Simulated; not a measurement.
```tsv
atom	x (Å)	y (Å)	z (Å)
C	0.3798	2.8564	-1.5836
C	1.3511	1.8708	-1.5201
C	2.0575	1.4671	-0.3862
Cu	1.8177	2.2045	1.3159
H	-0.1239	3.1074	-2.5199
H	0.0933	3.4114	-0.6838
H	1.5866	1.3556	-2.4652
H	2.8002	0.6669	-0.4999
```

Geometry: B3LYP-D3(BJ)/def2-SVP.

These are results of an electronic-structure code, isolated molecule in a Gaussian basis; Kohn-Sham density functional theory, functional PBE0, not measurements.

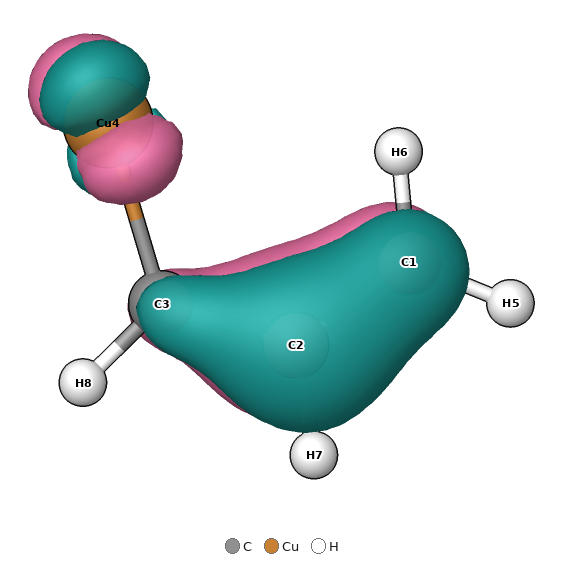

C3H4Cu (doublet). The HOMO−1 (β) at ±0.15 Å⁻³ᐟ² (teal and pink are the two phases), seen across its widest extent.

Q: Describe this orbital and give its energy.

A: Its weight (Hirshfeld) is mainly on Cu4 (about 35 %), C2 (about 35 %), C1 (about 15 %) and C3 (about 10 %); it changes sign across the molecular plane (π type); π-bonding across C1–C2. Its energy is −7.53 eV.

Time and hardware: the run behind this (8 atoms in its input) took 9.3 s on 2 threads of Arm Neoverse V1. The host was shared, and the program was a development build.
